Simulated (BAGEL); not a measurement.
# doublet SiSe− at 3 levels

Wanted: a comparison of 3 runs (ROHF/6-31G*, ROHF/aug-cc-pVTZ, NEVPT2(11,8)/aug-cc-pVTZ) of doublet SiSe−. 

Program for the calculation: BAGEL 1.2.2.

7 further runs of the same task are left out: 3 that didn't finish, 4 set aside as unsound or not needed.

## (1) The structure to begin with

SiSe− has 2 atoms, charge -1, and is taken as a doublet. SMILES of the parent species: `[Si][Se]`. The coordinates come from a PBE0-D4/def2-TZVP relaxation. That shape belongs to the parent species and isn't relaxed for this state.

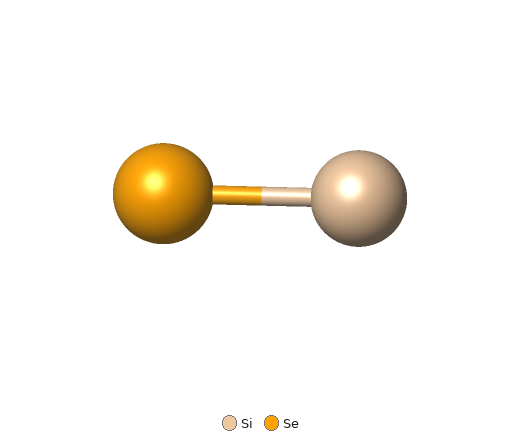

Viewed from a chosen angle; silicon light orange, selenium orange.

## (2) A single-point energy at ROHF/6-31G(d) (density fitting with cc-pvqz-jkfit, spherical functions) (run 1)

input.json reads:

```json
{ "bagel": [

{
  "title": "molecule",
  "basis": "6-31gs.json",
  "df_basis": "cc-pvqz-jkfit",
  "angstrom": "true",
  "geometry": [
    { "atom": "Si", "xyz": [    0.000000,    0.000000,    0.031440 ] },
    { "atom": "Se", "xyz": [    0.000000,    0.000000,    2.093090 ] }
  ]
},
{
  "title": "rohf",
  "charge": -1,
  "nopen": 1
},
{
  "title": "print",
  "file": "orbitals.molden",
  "orbitals": "true"
}

]}
```

The basis set 6-31G* is read from a file made from the Basis Set Exchange's data (not shown).

Started as:

```
BAGEL_NUM_THREADS=1 BAGEL input.json > input.out
```

Standard output:

```text
* using 1 threads per process

  ===============================================================
  ===============================================================

  *** Geometry ***

  { "atom" : "Si", "xyz" : [      0.000000,      0.000000,      0.059413 ] },
  { "atom" : "Se", "xyz" : [      0.000000,      0.000000,      3.955367 ] },

  Number of auxiliary basis functions:      366

  Since a DF basis is specified, we compute 2- and 3-index integrals:
    o Being stored without compression. Storage requirement is 0.007 GB

  Number of basis functions:       50
  Number of electrons      :       48

    * METHOD: MOLECULE                             0.10

  *** Open-shell HF ***

  === Nuclear Repulsion ===
   122.1780381146

      * DIIS with orbital gradients will be used.

  === ROHF iteration (6-31gs.json) ===
      0      -2688.41094717          0.01970680           0.05
      1      -2688.45275906          0.01538002           0.05
      2      -2688.46375816          0.01040241           0.04
      3      -2688.46958359          0.00072615           0.05
      4      -2688.46969841          0.00031578           0.04
      5      -2688.46973862          0.00012130           0.05
      6      -2688.46975220          0.00004452           0.04
      7      -2688.46975909          0.00001959           0.05
      8      -2688.46976018          0.00000826           0.04
      9      -2688.46976110          0.00000358           0.05
     10      -2688.46976127          0.00000095           0.04
     11      -2688.46976133          0.00000030           0.05
     12      -2688.46976134          0.00000008           0.05
     13      -2688.46976134          0.00000003           0.04
     14      -2688.46976134          0.00000001           0.05
     15      -2688.46976134          0.00000001           0.05
    * SCF iteration converged.

    * S^2 (ROHF) is 0.7500

    * Permanent dipole moment:
           (   -0.000000,    -0.000000,    -0.577675) a.u.

    * METHOD: ROHF                                 0.83

    * METHOD: PRINT                                0.00

  ===============================================================
```

It took 1.1 s on 1 thread of Arm Neoverse V2, shared host.

## (3) A single-point energy at ROHF/aug-cc-pVTZ (density fitting with cc-pvqz-jkfit) (run 2)

calc.json reads:

```json
{ "bagel" : [

{
  "title" : "molecule",
  "basis" : "aug-cc-pvtz.json",
  "df_basis" : "cc-pvqz-jkfit",
  "angstrom" : true,
  "geometry" : [
    { "atom" : "Si", "xyz" : [    0.000000,    0.000000,    0.031440 ] },
    { "atom" : "Se", "xyz" : [    0.000000,    0.000000,    2.093090 ] }
  ]
},
{ "title" : "rohf", "charge" : -1, "nopen" : 1 },
{ "title" : "print", "file" : "orbitals.molden", "orbitals" : true }

]}
```

The basis set aug-cc-pVTZ is read from a file made from the Basis Set Exchange's data (not shown).

Started as:

```
BAGEL_NUM_THREADS=1 BAGEL calc.json > calc.out
```

Standard output:

```text
* using 1 threads per process

  ===============================================================
  ===============================================================

  *** Geometry ***

  { "atom" : "Si", "xyz" : [      0.000000,      0.000000,      0.059413 ] },
  { "atom" : "Se", "xyz" : [      0.000000,      0.000000,      3.955367 ] },

  Number of auxiliary basis functions:      366

  Since a DF basis is specified, we compute 2- and 3-index integrals:
    o Being stored without compression. Storage requirement is 0.035 GB

  Number of basis functions:      109
  Number of electrons      :       48

    * METHOD: MOLECULE                             0.19

  *** Open-shell HF ***

  === Nuclear Repulsion ===
   122.1780381146

      * DIIS with orbital gradients will be used.

  === ROHF iteration (aug-cc-pvtz.json) ===
      0      -2688.76342997          0.02055496           0.14
      1      -2688.82718421          0.01280096           0.13
      2      -2688.84431917          0.00704702           0.11
      3      -2688.85327469          0.00099930           0.12
      4      -2688.85359735          0.00048204           0.14
      5      -2688.85372452          0.00014676           0.14
      6      -2688.85375342          0.00006099           0.14
      7      -2688.85376260          0.00002210           0.14
      8      -2688.85376488          0.00000853           0.14
      9      -2688.85376626          0.00000309           0.14
     10      -2688.85376631          0.00000105           0.14
     11      -2688.85376638          0.00000032           0.14
     12      -2688.85376637          0.00000009           0.14
     13      -2688.85376637          0.00000004           0.14
     14      -2688.85376637          0.00000002           0.14
     15      -2688.85376637          0.00000001           0.14
    * SCF iteration converged.

    * S^2 (ROHF) is 0.7500

    * Permanent dipole moment:
           (    0.000000,    -0.000000,    -0.942241) a.u.

    * METHOD: ROHF                                 2.43

    * METHOD: PRINT                                0.02

  ===============================================================
```

It took 2.8 s on 1 thread of Arm Neoverse V2, shared host.

## (4) The energy at NEVPT2(11,8)/aug-cc-pVTZ (density fitting with cc-pvqz-jkfit) (run 3)

input.json reads:

```json
{ "bagel": [

{
  "title": "molecule",
  "basis": "aug-cc-pvtz.json",
  "df_basis": "cc-pvqz-jkfit",
  "angstrom": true,
  "geometry": [
    { "atom": "Si", "xyz": [    0.000000,    0.000000,    0.031440 ] },
    { "atom": "Se", "xyz": [    0.000000,    0.000000,    2.093090 ] }
  ]
},
{
  "title": "hf"
},
{
  "title": "casscf",
  "nstate": 1,
  "nact": 8,
  "nclosed": 19,
  "charge": -1,
  "nspin": 1,
  "maxiter": 200,
  "natocc": true
},
{
  "title": "nevpt2",
  "nstate": 1,
  "nact": 8,
  "nclosed": 19,
  "charge": -1,
  "nspin": 1,
  "maxiter": 200,
  "natocc": true,
  "ncore": 14
},
{
  "title": "print",
  "file": "orbitals.molden",
  "orbitals": true
}

]}
```

The basis set aug-cc-pVTZ is read from a file made from the Basis Set Exchange's data (not shown).

Started as:

```
BAGEL_NUM_THREADS=1 BAGEL input.json > input.out
```

Standard output:

```text
* using 1 threads per process

  ===============================================================
  ===============================================================

  *** Geometry ***

  { "atom" : "Si", "xyz" : [      0.000000,      0.000000,      0.059413 ] },
  { "atom" : "Se", "xyz" : [      0.000000,      0.000000,      3.955367 ] },

  Number of auxiliary basis functions:      366

  Since a DF basis is specified, we compute 2- and 3-index integrals:
    o Being stored without compression. Storage requirement is 0.035 GB

  Number of basis functions:      109
  Number of electrons      :       48

    * METHOD: MOLECULE                             0.19

  *** RHF ***

  === Nuclear Repulsion ===
   122.1780381146

      * DIIS with orbital gradients will be used.

  === RHF iteration (aug-cc-pvtz.json) ===
      0      -2688.77255992          0.01010341           0.07
      1      -2688.80913628          0.00839415           0.07
      2      -2688.84664075          0.00095512           0.07
[... 9 lines of this table left out ...]
     12      -2688.84761581          0.00000001           0.07
    * SCF iteration converged.

    * Permanent dipole moment:
           (   -0.000000,    -0.000000,     0.795281) a.u.

    * METHOD: HF                                   1.11

  ---------------------------
      CASSCF calculation
  ---------------------------

    * nstate   :      1
    * nclosed  :     19
    * nact     :      8
    * nvirt    :     82
  === CASSCF iteration (aug-cc-pvtz.json) ===

    * Using the second-order algorithm

      0  0     -2688.84823730     5.08e-03      0.05

      1  0     -2688.87055032     8.50e-04      0.47
[... 61 lines of this table left out ...]
     32  0     -2688.89160842     7.37e-09      0.41

    * Second-order optimization converged. *

     guess   0:   closed 11111...             open .....1..

  === FCI iteration ===

      0  0     -2688.85190422     5.17e-03      0.00
      1  0     -2688.88785014     1.77e-03      0.00
      2  0     -2688.89120231     5.62e-04      0.00
[... 11 lines of this table left out ...]
     14  0 *   -2688.89160842     3.97e-11      0.00

     * ci vector, state   0, <S^2> = 0.7500
       22222a..     0.9788347362
       2222.a2.     0.1095446484
       222.2a.2     0.0637669831
       22a2b2a.    -0.0595700729
       222abaab     0.0512280349
       222baaba     0.0508992643

    * METHOD: CASSCF                              14.07

    * freezing 14 orbitals

  === DF-NEVPT2 calculation ===

    * 3-index integral transformation done
    * assembly done

      NEVPT2 correlation energy:   -0.2653288125      0.21

          (+0)     -0.0393050905
          (+0)'    -0.0048551149
          (+1)     -0.0028266522
          (+1)'    -0.0001000327
          (+2)     -0.0001036235
          (-1)     -0.0233140844
          (-1)'    -0.0673386822
          (-2)     -0.1274855321

      NEVPT2 total energy:       -2689.1569372304

    * METHOD: NEVPT2                               5.26

    * METHOD: PRINT                                0.02

  ===============================================================
```

Wall time 21 s (1 thread of Arm Neoverse V2, shared host); peak memory 0.52 GiB.

## (5) The series

```tsv
run	level	iteration cap	active rule	energy (Eh)	⟨S²⟩	wall time
1	ROHF/6-31G* (density fitting with cc-pvqz-jkfit, spherical functions)	–	–	-2688.469761	0.750	1.1 s
2	ROHF/aug-cc-pVTZ (density fitting with cc-pvqz-jkfit)	–	–	-2688.853766	0.750	2.8 s
3	NEVPT2(11,8)/aug-cc-pVTZ (density fitting with cc-pvqz-jkfit)	200	valence	-2689.156937	–	21 s
```

## (6) Outcome

| quantity | value |
| --- | --- |
| run 3: total energy | -2689.15694 Eh |

All runs together took 25 s, the longest 21 s.
